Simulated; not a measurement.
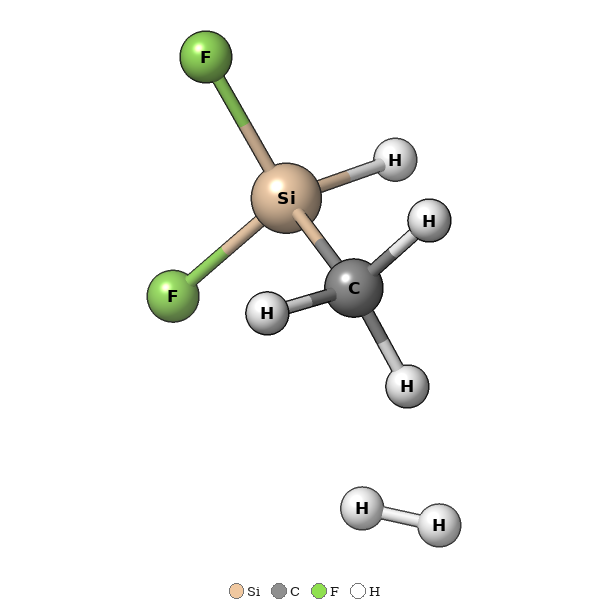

A ball-and-stick model of a molecule.

The geometry was computed by an optimisation with PBE0-D4/def2-TZVP. No frequency run is at hand to confirm it as a minimum.

What does the picture show?

It has 10 atoms: 1 carbon, 6 hydrogen, 2 fluorine and 1 silicon (CH6F2Si). Judged by distances it falls into 2 fragments: CH4F2Si, H2. The point group is C1. Coordination: 1 Si tetrahedral; 1 C tetrahedral.

The PBE0-D4/def2-TZVP run behind this (10 atoms in its input) took 53 s of wall time on 4 threads of Arm Neoverse V1. The host was shared, and the program was a development build.
